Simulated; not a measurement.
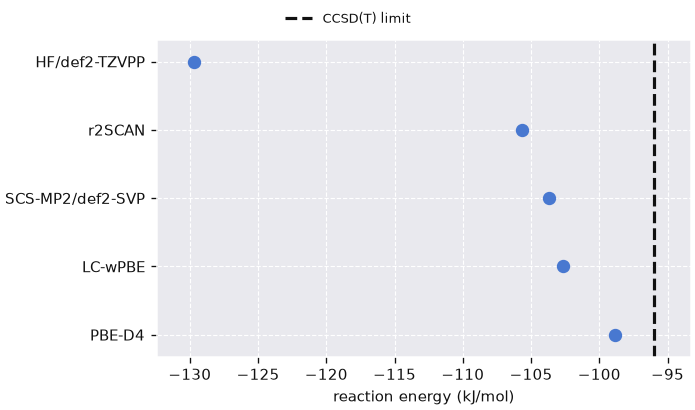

Electronic reaction energy of CH₅FInN (C[NH][InH][F]) + HCl (Cl) → InHClF ([F][InH][Cl]) + CH₅N (CN) (SMILES in brackets) at several levels (functionals in def2-TZVPP unless a basis is named), isolated molecules at PBE0-D4 triple-zeta geometries, minima by their frequencies, no zero-point or thermal terms. The line is frozen-core CCSD(T) at the basis limit (MP2 extrapolated from triple and quadruple zeta, plus CCSD(T) less MP2 in a smaller set). No dispersion term is added to r2SCAN and LC-wPBE. The distance of SCS-MP2/def2-SVP to the limit includes basis error. Core potentials past Kr.

Q: Which level comes closest to the line (CCSD(T) limit), and which misses most?

A: Closest PBE-D4 (−98.9 kJ/mol), against −96.0 kJ/mol; farthest HF/def2-TZVPP (−129.7 kJ/mol).

Q: Give the values.

A:
| level | kJ/mol | less CCSD(T) limit |
| --- | --- | --- |
| HF/def2-TZVPP | −129.7 | −33.7 |
| r2SCAN | −105.7 | −9.7 |
| SCS-MP2/def2-SVP | −103.7 | −7.7 |
| LC-wPBE | −102.7 | −6.7 |
| PBE-D4 | −98.9 | −2.9 |
| CCSD(T) limit | −96.0 | 0.0 |

Note: outer-core shells are correlated without core-valence functions, which makes the correlated values less sure; spin-orbit coupling is left out, and with In it can shift these values; one conformer of each flexible molecule.
